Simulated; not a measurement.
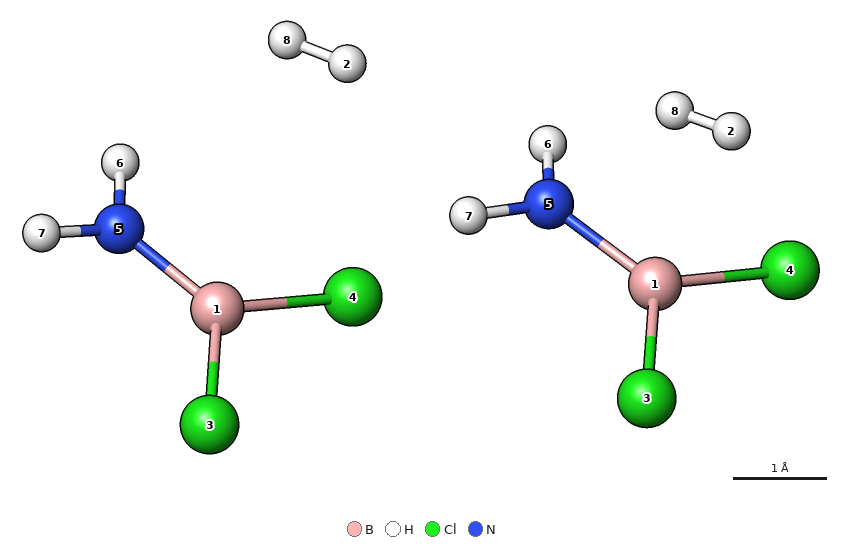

Two geometries of BNH4Cl2, drawn at one scale. One is the start of a relaxation, the other its converged end. A ball-and-stick model, seen at a tilt.

Method: RHF/def2-SVP. (no spin polarisation; force threshold 0.03 eV/Å; at most 50 steps)

### Which geometry has the lower energy?

The left one is the relaxed one. The run was meant to prepare an end point of a later path (reaction) calculation, from a guessed geometry; whether the relaxed structure still is that end point isn't judged here. Over 10 accepted moves (11 points after the start) the energy falls by 45.5 kJ/mol. The largest force component goes from 2.6 to 0.0071 eV/Å. The line search rejected the trial step at point 10 of the run, counted from 0. The forces were under the threshold at step 8 (counted from 0), but the run went on from there. The largest move after the best rigid fit is that of H8, 1.10 Å. Largest moves by element: H 1.10 Å, Cl 0.45 Å, B 0.43 Å, N 0.36 Å. Some distances before and after: B1–N5 1.458 → 1.382 Å, H2–H8 0.709 → 0.747 Å, B1–Cl3 1.768 → 1.775 Å.

Limits of the set-up: the start holds two separate molecules, 2.3 Å apart at their closest, whose relative position is a soft coordinate and is computed without a dispersion correction; Hartree-Fock leaves out electron correlation.

Cost: the run behind this (8 atoms in its input) took 16 s of wall time on one thread of Arm Neoverse V2, with a peak memory of 0.15 GiB. Command: `dft run input.yaml --threads 1 --pin off --max-ram 2048MiB --backend cpu --events-out ev --progress --plain --runs-dir out`. The host was shared with other jobs. The program was a development build.
